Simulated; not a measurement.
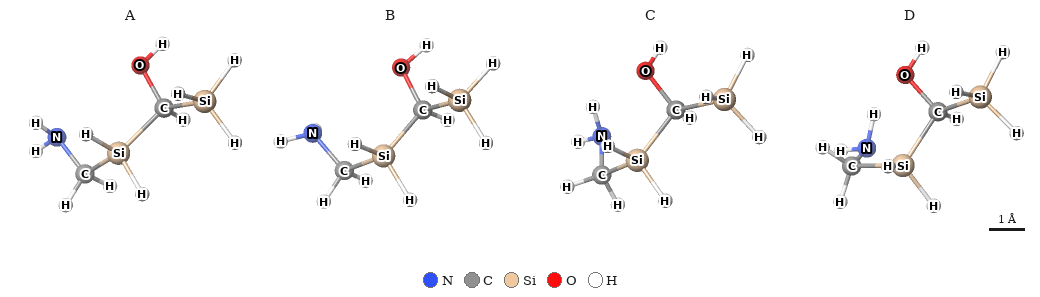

4 geometries from one relaxation of C₂H₁₁NOSi₂, in shuffled order. A ball-and-stick model, seen from a free direction.

The run was meant to prepare an end point of a later path (inversion) calculation, from a guessed geometry; whether the relaxed structure still is that end point isn't judged here.

The calculation used RKS PBE0-D4/6-31G* in the program. (no spin polarisation; force threshold 0.015 eV/Å; at most 40 steps)

**Put them in the order of the run, from the start to the converged end.**

B, A, C, D. They are steps 0, 11, 21, 35, at +18.2 kcal/mol, +3.84 kcal/mol, +1.77 kcal/mol relative to the last. Over 33 accepted moves (35 points after the start) the energy falls by 18.2 kcal/mol. Largest force component: 3.3 eV/Å at the start, 0.0065 eV/Å at the end. The line search rejected the trial steps at points 7, 28 of the run, counted from 0. An H atom moves most after the best rigid fit: 2.40 Å. By element the largest moves are H 2.40 Å, N 1.28 Å, O 0.68 Å, C 0.47 Å, Si 0.28 Å. Among the contacts that change: C–Si 1.835 → 1.903 Å, H–N 1.072 → 1.017 Å, C–Si 1.947 → 1.895 Å, H–Si 1.529 → 1.492 Å. Bond angles that change, for instance: Si–C–Si 101.7° → 113.2°, Si–C–O 116.6° → 106.5°, Si–C–H 115.1° → 105.6°. Among other motions, groups turn about C–Si by about 100°, C–N by about 45°.

The PBE0-D4/6-31G* relaxation behind this (17 atoms in its input) took 2.5 min of wall time on 2 threads of Intel Xeon Platinum 8375C (Ice Lake), with a peak memory of 0.34 GiB. Command: `dft run input.yaml --threads 2 --pin off --max-ram 3072MiB --backend cpu --events-out ev --progress --plain --runs-dir out`. The host was shared with other jobs. The program was a development build.
